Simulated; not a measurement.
**Molecular dynamics of SiH$_{5}$ClO (part 1 of 3)**

System: SiH$_{5}$ClO.
Method: RKS B3LYP/def2-SVP.

It belongs to a series of runs on one base structure; here: dynamics from the highest image of the converged band. Figures and captions count atoms from 1; the log counts them from 0 in places.

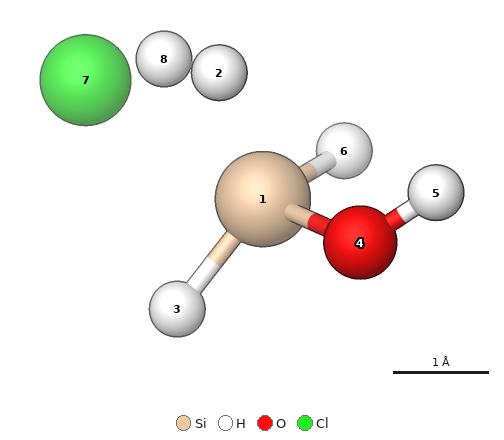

Figure 1. The input geometry (ball-and-stick view, seen at a tilt; atoms are numbered from 1 in the order of the input).

The input:
```yaml
crystal:
  periodic: [false, false, false]
  atoms:
    - { symbol: Si, position_ang: [0.126919, -0.190632, -0.157018] }
    - { symbol: H, position_ang: [-0.188153, 0.059259, 1.551512] }
    - { symbol: H, position_ang: [1.456894, 0.191293, -0.647789] }
    - { symbol: O, position_ang: [-0.699632, 1.247194, -0.388463] }
    - { symbol: H, position_ang: [-1.659179, 1.24378, -0.278737] }
    - { symbol: H, position_ang: [-0.746899, -1.267254, -0.664348] }
    - { symbol: Cl, position_ang: [1.322407, -2.019148, 1.10412] }
    - { symbol: H, position_ang: [0.329444, -0.667692, 1.614923] }
basis:
  gaussian: { orbitals: def2-SVP }
hamiltonian:
  xc: b3lyp
md:
  timestep: 0.5
  n_steps: 200
  ensemble: nve
  temperature: 300.0
  initial_velocities: maxwell_boltzmann
  seed: 8119
```

Machine: 1 thread of Arm Neoverse V1, 24 GiB of memory available, shared host.

Command:
```bash
dft run input.yaml --threads 1 --pin off --max-ram 2048MiB --backend cpu --events-out ev --progress --plain --runs-dir out
```

Output:
```
Engine: dft, aarch64-unknown-linux-gnu
Functional definition: B3LYP
  parameter a0 = 0.2
  parameter ax = 0.72
  parameter ac = 0.81
  exchange = (1 - a0 - ax)*slater_x + ax*b88_x + a0*exact_x
  correlation = (1 - ac)*vwn_rpa_c + ac*lyp_c
758 factors; integrals over basis functions are off by at most 4.5e-4 eV
mean field evaluation 1: about -22516.7062 eV, gradient 5.0e1 eV
mean field evaluation 2: about -22502.9569 eV, gradient 9.7e1 eV
mean field evaluation 4: about -22521.0649 eV, gradient 3.8e0 eV
mean field evaluation 8: about -22521.1035 eV, gradient 1.7e-2 eV
mean field -22521.10348516 eV, -827.6352877276 hartree, gradient 3.3e-5 eV, S^2 0.000000; 0 other end points of the search recorded, 0 dependent functions left out
the calculation of the forces begins
reference -22521.10369484 eV, -827.6352954328 hartree; 22, 22 occupied and 53, 53 virtual orbitals, 758 factors
md step     0: t =     0.00 fs  T =   300.0 K  F+E_penalty+E_count = -22521.10348516 eV  E_kin = 0.232668 eV  conserved = -22520.87081717 eV  (23 SCF iters)
these checks for a lower state are left out or cut short: starts, cluster_reference, orbital_swaps, neighbouring_geometries, increment
758 factors; integrals over basis functions are off by at most 4.5e-4 eV
mean field evaluation 16: about -22521.1002 eV, gradient 1.6e-3 eV
mean field -22521.09929462 eV, -827.6351337279 hartree, gradient 3.5e-5 eV, S^2 0.000000; 0 other end points of the search recorded, 0 dependent functions left out
the calculation of the forces begins
reference -22521.09950379 eV, -827.6351414149 hartree; 22, 22 occupied and 53, 53 virtual orbitals, 758 factors
md step     1: t =     0.50 fs  T =   294.6 K  F+E_penalty+E_count = -22521.09929462 eV  E_kin = 0.228512 eV  conserved = -22520.87078233 eV  (24 SCF iters)
[... from here on the SCF iterations and repeated set-up lines of each step are left out, up to the last step ...]
md step     2: t =     1.00 fs  T =   279.4 K  F+E_penalty+E_count = -22521.08737548 eV  E_kin = 0.216727 eV  conserved = -22520.87064888 eV  (24 SCF iters)
md step     3: t =     1.50 fs  T =   257.1 K  F+E_penalty+E_count = -22521.06986021 eV  E_kin = 0.199419 eV  conserved = -22520.87044158 eV  (24 SCF iters)
md step     4: t =     2.00 fs  T =   231.8 K  F+E_penalty+E_count = -22521.04999206 eV  E_kin = 0.179774 eV  conserved = -22520.87021777 eV  (24 SCF iters)
md step     5: t =     2.50 fs  T =   207.8 K  F+E_penalty+E_count = -22521.03124198 eV  E_kin = 0.161194 eV  conserved = -22520.87004823 eV  (22 SCF iters)
md step     6: t =     3.00 fs  T =   188.6 K  F+E_penalty+E_count = -22521.01623875 eV  E_kin = 0.146254 eV  conserved = -22520.86998438 eV  (23 SCF iters)
md step     7: t =     3.50 fs  T =   175.3 K  F+E_penalty+E_count = -22521.00599583 eV  E_kin = 0.135964 eV  conserved = -22520.87003174 eV  (23 SCF iters)
md step     8: t =     4.00 fs  T =   167.2 K  F+E_penalty+E_count = -22520.99981392 eV  E_kin = 0.129663 eV  conserved = -22520.87015104 eV  (24 SCF iters)
md step     9: t =     4.50 fs  T =   161.9 K  F+E_penalty+E_count = -22520.99584980 eV  E_kin = 0.125566 eV  conserved = -22520.87028415 eV  (24 SCF iters)
md step    10: t =     5.00 fs  T =   156.8 K  F+E_penalty+E_count = -22520.99198318 eV  E_kin = 0.121600 eV  conserved = -22520.87038352 eV  (24 SCF iters)
md step    11: t =     5.50 fs  T =   149.7 K  F+E_penalty+E_count = -22520.98655089 eV  E_kin = 0.116124 eV  conserved = -22520.87042674 eV  (24 SCF iters)
md step    12: t =     6.00 fs  T =   139.6 K  F+E_penalty+E_count = -22520.97872001 eV  E_kin = 0.108306 eV  conserved = -22520.87041436 eV  (24 SCF iters)
md step    13: t =     6.50 fs  T =   126.6 K  F+E_penalty+E_count = -22520.96851502 eV  E_kin = 0.098155 eV  conserved = -22520.87035974 eV  (23 SCF iters)
md step    14: t =     7.00 fs  T =   111.4 K  F+E_penalty+E_count = -22520.95663863 eV  E_kin = 0.086359 eV  conserved = -22520.87027963 eV  (24 SCF iters)
md step    15: t =     7.50 fs  T =    95.5 K  F+E_penalty+E_count = -22520.94422803 eV  E_kin = 0.074040 eV  conserved = -22520.87018832 eV  (24 SCF iters)
md step    16: t =     8.00 fs  T =    80.6 K  F+E_penalty+E_count = -22520.93263440 eV  E_kin = 0.062538 eV  conserved = -22520.87009676 eV  (24 SCF iters)
md step    17: t =     8.50 fs  T =    68.6 K  F+E_penalty+E_count = -22520.92325085 eV  E_kin = 0.053238 eV  conserved = -22520.87001243 eV  (24 SCF iters)
md step    18: t =     9.00 fs  T =    61.2 K  F+E_penalty+E_count = -22520.91738123 eV  E_kin = 0.047439 eV  conserved = -22520.86994244 eV  (23 SCF iters)
md step    19: t =     9.50 fs  T =    59.6 K  F+E_penalty+E_count = -22520.91612077 eV  E_kin = 0.046226 eV  conserved = -22520.86989462 eV  (24 SCF iters)
md step    20: t =    10.00 fs  T =    64.9 K  F+E_penalty+E_count = -22520.92023202 eV  E_kin = 0.050357 eV  conserved = -22520.86987475 eV  (23 SCF iters)
md step    21: t =    10.50 fs  T =    77.5 K  F+E_penalty+E_count = -22520.93003266 eV  E_kin = 0.060145 eV  conserved = -22520.86988815 eV  (23 SCF iters)
md step    22: t =    11.00 fs  T =    97.2 K  F+E_penalty+E_count = -22520.94531612 eV  E_kin = 0.075381 eV  conserved = -22520.86993494 eV  (23 SCF iters)
md step    23: t =    11.50 fs  T =   122.9 K  F+E_penalty+E_count = -22520.96535040 eV  E_kin = 0.095341 eV  conserved = -22520.87000946 eV  (24 SCF iters)
md step    24: t =    12.00 fs  T =   153.3 K  F+E_penalty+E_count = -22520.98896820 eV  E_kin = 0.118867 eV  conserved = -22520.87010079 eV  (24 SCF iters)
md step    25: t =    12.50 fs  T =   186.4 K  F+E_penalty+E_count = -22521.01473528 eV  E_kin = 0.144538 eV  conserved = -22520.87019723 eV  (24 SCF iters)
md step    26: t =    13.00 fs  T =   220.3 K  F+E_penalty+E_count = -22521.04114852 eV  E_kin = 0.170862 eV  conserved = -22520.87028663 eV  (24 SCF iters)
md step    27: t =    13.50 fs  T =   253.3 K  F+E_penalty+E_count = -22521.06682633 eV  E_kin = 0.196466 eV  conserved = -22520.87035998 eV  (24 SCF iters)
md step    28: t =    14.00 fs  T =   284.0 K  F+E_penalty+E_count = -22521.09065408 eV  E_kin = 0.220242 eV  conserved = -22520.87041164 eV  (24 SCF iters)
md step    29: t =    14.50 fs  T =   311.3 K  F+E_penalty+E_count = -22521.11187551 eV  E_kin = 0.241436 eV  conserved = -22520.87043939 eV  (23 SCF iters)
md step    30: t =    15.00 fs  T =   334.8 K  F+E_penalty+E_count = -22521.13012890 eV  E_kin = 0.259685 eV  conserved = -22520.87044425 eV  (23 SCF iters)
md step    31: t =    15.50 fs  T =   354.6 K  F+E_penalty+E_count = -22521.14542971 eV  E_kin = 0.274999 eV  conserved = -22520.87043084 eV  (23 SCF iters)
md step    32: t =    16.00 fs  T =   370.9 K  F+E_penalty+E_count = -22521.15809798 eV  E_kin = 0.287690 eV  conserved = -22520.87040752 eV  (23 SCF iters)
md step    33: t =    16.50 fs  T =   384.6 K  F+E_penalty+E_count = -22521.16863123 eV  E_kin = 0.298246 eV  conserved = -22520.87038507 eV  (23 SCF iters)
md step    34: t =    17.00 fs  T =   396.1 K  F+E_penalty+E_count = -22521.17753860 eV  E_kin = 0.307163 eV  conserved = -22520.87037536 eV  (23 SCF iters)
md step    35: t =    17.50 fs  T =   405.9 K  F+E_penalty+E_count = -22521.18516417 eV  E_kin = 0.314777 eV  conserved = -22520.87038693 eV  (23 SCF iters)
md step    36: t =    18.00 fs  T =   414.1 K  F+E_penalty+E_count = -22521.19155339 eV  E_kin = 0.321130 eV  conserved = -22520.87042299 eV  (23 SCF iters)
md step    37: t =    18.50 fs  T =   420.3 K  F+E_penalty+E_count = -22521.19641098 eV  E_kin = 0.325935 eV  conserved = -22520.87047637 eV  (23 SCF iters)
md step    38: t =    19.00 fs  T =   423.8 K  F+E_penalty+E_count = -22521.19920343 eV  E_kin = 0.328674 eV  conserved = -22520.87052986 eV  (23 SCF iters)
md step    39: t =    19.50 fs  T =   424.0 K  F+E_penalty+E_count = -22521.19941630 eV  E_kin = 0.328859 eV  conserved = -22520.87055728 eV  (23 SCF iters)
md step    40: t =    20.00 fs  T =   420.9 K  F+E_penalty+E_count = -22521.19693564 eV  E_kin = 0.326404 eV  conserved = -22520.87053209 eV  (24 SCF iters)
md step    41: t =    20.50 fs  T =   415.2 K  F+E_penalty+E_count = -22521.19243833 eV  E_kin = 0.322001 eV  conserved = -22520.87043696 eV  (23 SCF iters)
md step    42: t =    21.00 fs  T =   409.2 K  F+E_penalty+E_count = -22521.18762251 eV  E_kin = 0.317344 eV  conserved = -22520.87027835 eV  (23 SCF iters)
md step    43: t =    21.50 fs  T =   406.1 K  F+E_penalty+E_count = -22521.18508178 eV  E_kin = 0.314989 eV  conserved = -22520.87009303 eV  (23 SCF iters)
md step    44: t =    22.00 fs  T =   409.8 K  F+E_penalty+E_count = -22521.18773167 eV  E_kin = 0.317791 eV  conserved = -22520.86994106 eV  (23 SCF iters)
md step    45: t =    22.50 fs  T =   423.0 K  F+E_penalty+E_count = -22521.19790699 eV  E_kin = 0.328025 eV  conserved = -22520.86988209 eV  (23 SCF iters)
md step    46: t =    23.00 fs  T =   446.8 K  F+E_penalty+E_count = -22521.21648292 eV  E_kin = 0.346537 eV  conserved = -22520.86994610 eV  (23 SCF iters)
md step    47: t =    23.50 fs  T =   480.1 K  F+E_penalty+E_count = -22521.24244517 eV  E_kin = 0.372330 eV  conserved = -22520.87011542 eV  (23 SCF iters)
md step    48: t =    24.00 fs  T =   519.4 K  F+E_penalty+E_count = -22521.27315039 eV  E_kin = 0.402814 eV  conserved = -22520.87033597 eV  (24 SCF iters)
md step    49: t =    24.50 fs  T =   560.4 K  F+E_penalty+E_count = -22521.30514982 eV  E_kin = 0.434609 eV  conserved = -22520.87054125 eV  (24 SCF iters)
md step    50: t =    25.00 fs  T =   598.9 K  F+E_penalty+E_count = -22521.33519982 eV  E_kin = 0.464519 eV  conserved = -22520.87068039 eV  (23 SCF iters)
md step    51: t =    25.50 fs  T =   632.2 K  F+E_penalty+E_count = -22521.36105313 eV  E_kin = 0.490321 eV  conserved = -22520.87073187 eV  (23 SCF iters)
md step    52: t =    26.00 fs  T =   659.0 K  F+E_penalty+E_count = -22521.38181756 eV  E_kin = 0.511117 eV  conserved = -22520.87070032 eV  (23 SCF iters)
md step    53: t =    26.50 fs  T =   679.9 K  F+E_penalty+E_count = -22521.39790008 eV  E_kin = 0.527291 eV  conserved = -22520.87060876 eV  (23 SCF iters)
md step    54: t =    27.00 fs  T =   696.5 K  F+E_penalty+E_count = -22521.41067498 eV  E_kin = 0.540190 eV  conserved = -22520.87048501 eV  (22 SCF iters)
md step    55: t =    27.50 fs  T =   711.4 K  F+E_penalty+E_count = -22521.42205785 eV  E_kin = 0.551704 eV  conserved = -22520.87035342 eV  (23 SCF iters)
md step    56: t =    28.00 fs  T =   727.1 K  F+E_penalty+E_count = -22521.43411955 eV  E_kin = 0.563888 eV  conserved = -22520.87023192 eV  (23 SCF iters)
md step    57: t =    28.50 fs  T =   746.1 K  F+E_penalty+E_count = -22521.44880729 eV  E_kin = 0.578678 eV  conserved = -22520.87012888 eV  (23 SCF iters)
md step    58: t =    29.00 fs  T =   770.7 K  F+E_penalty+E_count = -22521.46778929 eV  E_kin = 0.597740 eV  conserved = -22520.87004893 eV  (23 SCF iters)
md step    59: t =    29.50 fs  T =   802.5 K  F+E_penalty+E_count = -22521.49236634 eV  E_kin = 0.622369 eV  conserved = -22520.86999714 eV  (23 SCF iters)
md step    60: t =    30.00 fs  T =   842.5 K  F+E_penalty+E_count = -22521.52337861 eV  E_kin = 0.653394 eV  conserved = -22520.86998474 eV  (23 SCF iters)
md step    61: t =    30.50 fs  T =   891.0 K  F+E_penalty+E_count = -22521.56104071 eV  E_kin = 0.691013 eV  conserved = -22520.87002735 eV  (25 SCF iters)
md step    62: t =    31.00 fs  T =   947.2 K  F+E_penalty+E_count = -22521.60471177 eV  E_kin = 0.734572 eV  conserved = -22520.87013980 eV  (23 SCF iters)
md step    63: t =    31.50 fs  T =  1008.8 K  F+E_penalty+E_count = -22521.65269269 eV  E_kin = 0.782369 eV  conserved = -22520.87032415 eV  (23 SCF iters)
md step    64: t =    32.00 fs  T =  1072.4 K  F+E_penalty+E_count = -22521.70223283 eV  E_kin = 0.831678 eV  conserved = -22520.87055476 eV  (23 SCF iters)
md step    65: t =    32.50 fs  T =  1133.6 K  F+E_penalty+E_count = -22521.74995121 eV  E_kin = 0.879179 eV  conserved = -22520.87077201 eV  (23 SCF iters)
md step    66: t =    33.00 fs  T =  1188.6 K  F+E_penalty+E_count = -22521.79275304 eV  E_kin = 0.921859 eV  conserved = -22520.87089423 eV  (23 SCF iters)
md step    67: t =    33.50 fs  T =  1235.5 K  F+E_penalty+E_count = -22521.82903403 eV  E_kin = 0.958177 eV  conserved = -22520.87085674 eV  (23 SCF iters)
md step    68: t =    34.00 fs  T =  1275.1 K  F+E_penalty+E_count = -22521.85958480 eV  E_kin = 0.988920 eV  conserved = -22520.87066486 eV  (23 SCF iters)
md step    69: t =    34.50 fs  T =  1311.3 K  F+E_penalty+E_count = -22521.88743828 eV  E_kin = 1.017019 eV  conserved = -22520.87041964 eV  (22 SCF iters)
md step    70: t =    35.00 fs  T =  1348.8 K  F+E_penalty+E_count = -22521.91632394 eV  E_kin = 1.046047 eV  conserved = -22520.87027678 eV  (22 SCF iters)
md step    71: t =    35.50 fs  T =  1390.0 K  F+E_penalty+E_count = -22521.94838138 eV  E_kin = 1.078037 eV  conserved = -22520.87034464 eV  (22 SCF iters)
md step    72: t =    36.00 fs  T =  1433.8 K  F+E_penalty+E_count = -22521.98261040 eV  E_kin = 1.112012 eV  conserved = -22520.87059848 eV  (23 SCF iters)
md step    73: t =    36.50 fs  T =  1475.5 K  F+E_penalty+E_count = -22522.01524067 eV  E_kin = 1.144343 eV  conserved = -22520.87089720 eV  (23 SCF iters)
md step    74: t =    37.00 fs  T =  1509.5 K  F+E_penalty+E_count = -22522.04180298 eV  E_kin = 1.170721 eV  conserved = -22520.87108239 eV  (23 SCF iters)
md step    75: t =    37.50 fs  T =  1532.3 K  F+E_penalty+E_count = -22522.05948927 eV  E_kin = 1.188416 eV  conserved = -22520.87107335 eV  (23 SCF iters)
md step    76: t =    38.00 fs  T =  1544.1 K  F+E_penalty+E_count = -22522.06841241 eV  E_kin = 1.197522 eV  conserved = -22520.87089057 eV  (23 SCF iters)
md step    77: t =    38.50 fs  T =  1548.2 K  F+E_penalty+E_count = -22522.07135744 eV  E_kin = 1.200738 eV  conserved = -22520.87061940 eV  (22 SCF iters)
md step    78: t =    39.00 fs  T =  1550.1 K  F+E_penalty+E_count = -22522.07252798 eV  E_kin = 1.202172 eV  conserved = -22520.87035560 eV  (23 SCF iters)
md step    79: t =    39.50 fs  T =  1554.9 K  F+E_penalty+E_count = -22522.07608853 eV  E_kin = 1.205922 eV  conserved = -22520.87016681 eV  (23 SCF iters)
md step    80: t =    40.00 fs  T =  1566.6 K  F+E_penalty+E_count = -22522.08508419 eV  E_kin = 1.215002 eV  conserved = -22520.87008249 eV  (23 SCF iters)
md step    81: t =    40.50 fs  T =  1587.0 K  F+E_penalty+E_count = -22522.10092896 eV  E_kin = 1.230828 eV  conserved = -22520.87010122 eV  (23 SCF iters)
md step    82: t =    41.00 fs  T =  1615.8 K  F+E_penalty+E_count = -22522.12337231 eV  E_kin = 1.253167 eV  conserved = -22520.87020556 eV  (23 SCF iters)
md step    83: t =    41.50 fs  T =  1650.9 K  F+E_penalty+E_count = -22522.15073985 eV  E_kin = 1.280366 eV  conserved = -22520.87037367 eV  (25 SCF iters)
md step    84: t =    42.00 fs  T =  1688.7 K  F+E_penalty+E_count = -22522.18027643 eV  E_kin = 1.309694 eV  conserved = -22520.87058270 eV  (22 SCF iters)
md step    85: t =    42.50 fs  T =  1724.8 K  F+E_penalty+E_count = -22522.20852573 eV  E_kin = 1.337717 eV  conserved = -22520.87080897 eV  (23 SCF iters)
md step    86: t =    43.00 fs  T =  1754.5 K  F+E_penalty+E_count = -22522.23176437 eV  E_kin = 1.360746 eV  conserved = -22520.87101827 eV  (23 SCF iters)
md step    87: t =    43.50 fs  T =  1773.5 K  F+E_penalty+E_count = -22522.24658404 eV  E_kin = 1.375422 eV  conserved = -22520.87116220 eV  (22 SCF iters)
md step    88: t =    44.00 fs  T =  1778.7 K  F+E_penalty+E_count = -22522.25067669 eV  E_kin = 1.379496 eV  conserved = -22520.87118038 eV  (23 SCF iters)
md step    89: t =    44.50 fs  T =  1770.0 K  F+E_penalty+E_count = -22522.24376807 eV  E_kin = 1.372749 eV  conserved = -22520.87101874 eV  (22 SCF iters)
md step    90: t =    45.00 fs  T =  1750.7 K  F+E_penalty+E_count = -22522.22840861 eV  E_kin = 1.357744 eV  conserved = -22520.87066470 eV  (23 SCF iters)
md step    91: t =    45.50 fs  T =  1727.6 K  F+E_penalty+E_count = -22522.21008104 eV  E_kin = 1.339893 eV  conserved = -22520.87018796 eV  (23 SCF iters)
md step    92: t =    46.00 fs  T =  1710.1 K  F+E_penalty+E_count = -22522.19606670 eV  E_kin = 1.326320 eV  conserved = -22520.86974622 eV  (22 SCF iters)
md step    93: t =    46.50 fs  T =  1706.5 K  F+E_penalty+E_count = -22522.19304463 eV  E_kin = 1.323519 eV  conserved = -22520.86952537 eV  (22 SCF iters)
md step    94: t =    47.00 fs  T =  1721.0 K  F+E_penalty+E_count = -22522.20433790 eV  E_kin = 1.334707 eV  conserved = -22520.86963086 eV  (23 SCF iters)
md step    95: t =    47.50 fs  T =  1751.4 K  F+E_penalty+E_count = -22522.22835107 eV  E_kin = 1.358331 eV  conserved = -22520.87002030 eV  (22 SCF iters)
md step    96: t =    48.00 fs  T =  1790.5 K  F+E_penalty+E_count = -22522.25920286 eV  E_kin = 1.388675 eV  conserved = -22520.87052814 eV  (23 SCF iters)
md step    97: t =    48.50 fs  T =  1828.6 K  F+E_penalty+E_count = -22522.28917088 eV  E_kin = 1.418202 eV  conserved = -22520.87096859 eV  (23 SCF iters)
md step    98: t =    49.00 fs  T =  1857.1 K  F+E_penalty+E_count = -22522.31148699 eV  E_kin = 1.440263 eV  conserved = -22520.87122393 eV  (22 SCF iters)
md step    99: t =    49.50 fs  T =  1870.8 K  F+E_penalty+E_count = -22522.32216966 eV  E_kin = 1.450900 eV  conserved = -22520.87126941 eV  (23 SCF iters)
md step   100: t =    50.00 fs  T =  1868.8 K  F+E_penalty+E_count = -22522.32049113 eV  E_kin = 1.449350 eV  conserved = -22520.87114151 eV  (22 SCF iters)
md step   101: t =    50.50 fs  T =  1853.6 K  F+E_penalty+E_count = -22522.30847252 eV  E_kin = 1.437572 eV  conserved = -22520.87090047 eV  (22 SCF iters)
md step   102: t =    51.00 fs  T =  1830.1 K  F+E_penalty+E_count = -22522.28998397 eV  E_kin = 1.419382 eV  conserved = -22520.87060198 eV  (22 SCF iters)
md step   103: t =    51.50 fs  T =  1804.6 K  F+E_penalty+E_count = -22522.26984881 eV  E_kin = 1.399555 eV  conserved = -22520.87029397 eV  (23 SCF iters)
md step   104: t =    52.00 fs  T =  1783.3 K  F+E_penalty+E_count = -22522.25304859 eV  E_kin = 1.383029 eV  conserved = -22520.87001964 eV  (23 SCF iters)
md step   105: t =    52.50 fs  T =  1771.8 K  F+E_penalty+E_count = -22522.24398320 eV  E_kin = 1.374158 eV  conserved = -22520.86982519 eV  (22 SCF iters)
md step   106: t =    53.00 fs  T =  1774.2 K  F+E_penalty+E_count = -22522.24572546 eV  E_kin = 1.375971 eV  conserved = -22520.86975442 eV  (24 SCF iters)
```

The B3LYP/def2-SVP dynamics run behind this (8 atoms in its input) needed 7.1 min of wall time on one thread of Arm Neoverse V1. The machine was shared, so the time is rough. The program was a development build.
